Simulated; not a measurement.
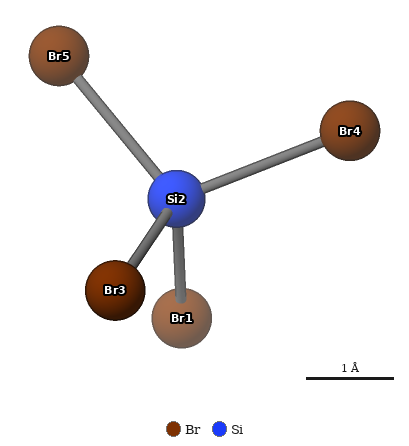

Fig. 1: The input geometry (ball-and-stick view, seen at a tilt; atoms are numbered from 1 in the order of the input). Bond lengths as drawn: Br–Si 2.19 Å.

# Run report: SiBr4, geometry relaxation

SiBr4, SMILES Br[Si](Br)(Br)Br, computed with HF/6-31G*, RHF.

The geometry comes from this level: PBE0-D4/def2-TZVP. Figures and captions count atoms from 1; the log counts them from 0 in places.

## Output
```
The last accepted step is kept in runs//last_step.txt (removed where the run ends without a failure and the disk answers)
Functional definition: HF
  name "HF"
  exchange = exact_x
  correlation = 0
1570 factors; integrals over basis functions are off by at most 8.0e-5 eV
mean field evaluation 1: about -287827.3051 eV, gradient 2.4e1 eV
mean field evaluation 2: about -287827.3473 eV, gradient 2.4e1 eV
mean field evaluation 4: about -287829.1887 eV, gradient 1.9e0 eV
mean field evaluation 8: about -287829.2136 eV, gradient 1.2e-1 eV
mean field -287829.21365889 eV, -10577.5285043160 hartree, gradient 1.6e-5 eV, S^2 0.000000; 0 other end points of the search recorded, 0 dependent functions left out
the calculation of the forces begins
reference -287829.21365889 eV, -10577.5285043160 hartree; 77, 77 occupied and 82, 82 virtual orbitals, 1570 factors
relax step   1: F+E_penalty+E_count = -287829.21365889 eV  Δ(F+E_penalty+E_count) = +0.000e0 eV  max|allowed force component| = 2.094e-1 eV/Å  Δτ_max = 0.0000 Å  (33 SCF iters, accepted)
these checks for a lower state are left out or cut short: starts, cluster_reference, orbital_swaps, neighbouring_geometries, increment
1570 factors; integrals over basis functions are off by at most 8.1e-5 eV
mean field evaluation 16: about -287829.2185 eV, gradient 1.3e-4 eV
mean field -287829.21851554 eV, -10577.5286827946 hartree, gradient 1.4e-5 eV, S^2 0.000000; 0 other end points of the search recorded, 0 dependent functions left out
the calculation of the forces begins
reference -287829.21851554 eV, -10577.5286827946 hartree; 77, 77 occupied and 82, 82 virtual orbitals, 1570 factors
relax step   2: F+E_penalty+E_count = -287829.21851554 eV  Δ(F+E_penalty+E_count) = -4.857e-3 eV  max|allowed force component| = 3.040e-2 eV/Å  Δτ_max = 0.0129 Å  (32 SCF iters, accepted)
these checks for a lower state are left out or cut short: starts, cluster_reference, orbital_swaps, neighbouring_geometries, increment
1570 factors; integrals over basis functions are off by at most 8.1e-5 eV
mean field -287829.21862602 eV, -10577.5286868547 hartree, gradient 1.4e-5 eV, S^2 0.000000; 0 other end points of the search recorded, 0 dependent functions left out
the calculation of the forces begins
reference -287829.21862602 eV, -10577.5286868547 hartree; 77, 77 occupied and 82, 82 virtual orbitals, 1570 factors
relax step   3: F+E_penalty+E_count = -287829.21862602 eV  Δ(F+E_penalty+E_count) = -1.105e-4 eV  max|allowed force component| = 4.297e-4 eV/Å  Δτ_max = 0.0018 Å  (25 SCF iters, accepted)
1570 factors; integrals over basis functions are off by at most 8.1e-5 eV
mean field evaluation 32: about -287829.2151 eV, gradient 4.5e-1 eV
```

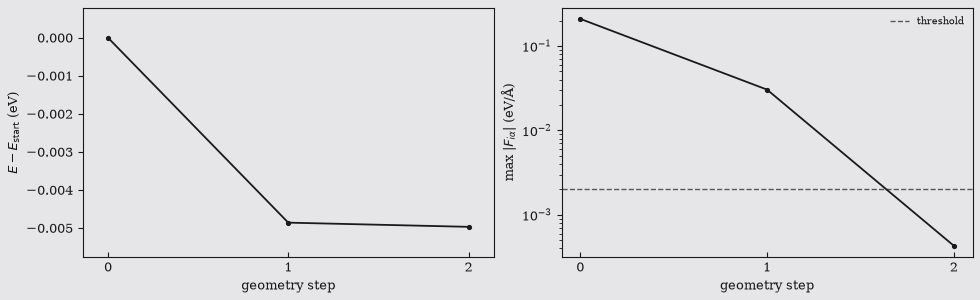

Fig. 2: Progress of the relaxation, step by step (the first geometry is step 0 here and step 1 in the log). Over 2 geometry steps the energy falls by 0.005 eV. Largest force component: 0.21 eV/Å at the start, 0.00043 eV/Å at the end. The largest moves after the best rigid fit, 0.011 Å, are those of Br1, Br3, Br4 and Br5. Si stays in place. Among the contacts that change: Br1–Si2 2.194 → 2.205 Å, Si2–Br3 2.194 → 2.205 Å. (Atoms are counted from 1 in the order of the input.)

```
mean field -287829.21862602 eV, -10577.5286868547 hartree, gradient 1.4e-5 eV, S^2 0.000000; 1 other end points of the search recorded, 0 dependent functions left out
the calculation of the forces begins
reference -287829.21862602 eV, -10577.5286868547 hartree; 77, 77 occupied and 82, 82 virtual orbitals, 1570 factors
Total energy: -287829.21862602 eV, -10577.5286868547 hartree
Atom 0 at    -1.204889     0.110914     1.843305 Å, force    -0.000031    -0.000016    -0.000087 eV/Å
Atom 1 at     0.000008    -0.000006    -0.000044 Å, force    -0.000053    -0.000001     0.000215 eV/Å
Atom 2 at     1.847908    -1.135616     0.397073 Å, force    -0.000254     0.000166    -0.000280 eV/Å
Atom 3 at    -1.160995    -1.013421    -1.577107 Å, force     0.000392     0.000281     0.000243 eV/Å
Atom 4 at     0.517958     2.038119    -0.663237 Å, force    -0.000054    -0.000430    -0.000090 eV/Å
Dipole moment:     0.000012    -0.000003    -0.000052 e Å
```

## Trajectory as extended XYZ (Å, eV, eV/Å), 3 frames, from step=1 to step=3
```
5
Properties=species:S:1:pos:R:3:forces:R:3 step=1 energy=-287829.21366
Br   -1.1988    0.1104    1.8340   -0.1244   0.0114   0.1900
Si    0.0000    0.0000   -0.0001   -0.0001  -0.0004   0.0003
Br    1.8386   -1.1299    0.3951    0.1900  -0.1167   0.0403
Br   -1.1552   -1.0084   -1.5692   -0.1188  -0.1038  -0.1620
Br    0.5154    2.0279   -0.6599    0.0533   0.2094  -0.0687
5
Properties=species:S:1:pos:R:3:forces:R:3 step=2 energy=-287829.21852
Br   -1.2059    0.1110    1.8448    0.0186  -0.0017  -0.0282
Si    0.0000    0.0000    0.0001    0.0001  -0.0001  -0.0003
Br    1.8493   -1.1365    0.3973   -0.0279   0.0171  -0.0056
Br   -1.1618   -1.0141   -1.5783    0.0171   0.0150   0.0237
Br    0.5184    2.0396   -0.6638   -0.0078  -0.0304   0.0103
5
Properties=species:S:1:pos:R:3:forces:R:3 step=3 energy=-287829.21863
Br   -1.2049    0.1109    1.8433    0.0000   0.0000  -0.0001
Si    0.0000    0.0000    0.0000   -0.0001   0.0000   0.0002
Br    1.8479   -1.1356    0.3971   -0.0003   0.0002  -0.0003
Br   -1.1610   -1.0134   -1.5771    0.0004   0.0003   0.0002
Br    0.5180    2.0381   -0.6632   -0.0001  -0.0004  -0.0001
```

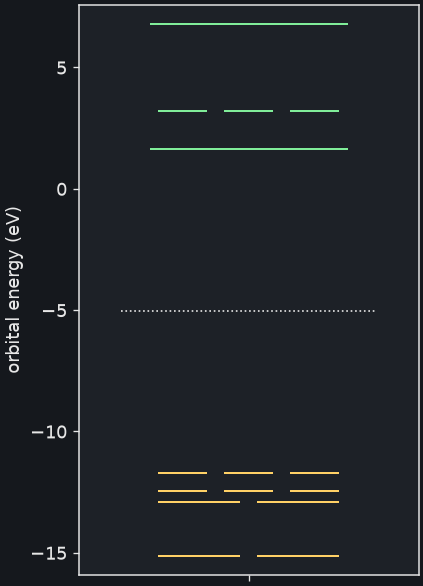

Fig. 3: Orbital energies near the frontier; the dotted line parts filled from empty levels, and levels within 0.02 eV of each other stand side by side. Highest filled −11.73 eV, lowest empty 1.63 eV, 13.36 eV apart.

This output came from the following input.

## Input
```yaml
crystal:
  periodic: [false, false, false]
  atoms:
    - {symbol: Br, position_ang: [-1.198810, 0.110360, 1.834030]}
    - {symbol: Si, position_ang: [0.000020, -0.000000, -0.000090]}
    - {symbol: Br, position_ang: [1.838650, -1.129930, 0.395130]}
    - {symbol: Br, position_ang: [-1.155230, -1.008380, -1.569210]}
    - {symbol: Br, position_ang: [0.515360, 2.027940, -0.659870]}
basis:
  gaussian: {orbitals: "6-31G*"}
output: {orbitals: {seedname: orbitals}}
magnetization: {spin_polarized: false}
hamiltonian: {xc: hf}
relax: {f_tol: 0.002}
```

Launch command:
```bash
dft run job.yaml --threads 1 --pin off --max-ram 3480MiB --events-out events.jsonl --progress --plain --runs-dir runs
```

## Summary

```json
{"quantity": "outcome", "value": "converged"}
{"quantity": "total energy", "value": "−10577.528687 hartree"}
{"quantity": "basis functions", "value": "159"}
{"quantity": "largest force", "value": "0.001 eV/Å"}
{"quantity": "SCF solution under orbital rotations", "value": "stable"}
{"quantity": "HOMO", "value": "−11.73 eV"}
{"quantity": "LUMO", "value": "1.63 eV"}
{"quantity": "dipole moment", "value": "0.00 D"}
{"quantity": "hardware", "value": "1 thread of Arm Neoverse V1, 24 GiB of memory available, shared host"}
{"quantity": "wall time", "value": "58 s"}
{"quantity": "peak memory", "value": "0.57 GiB"}
```
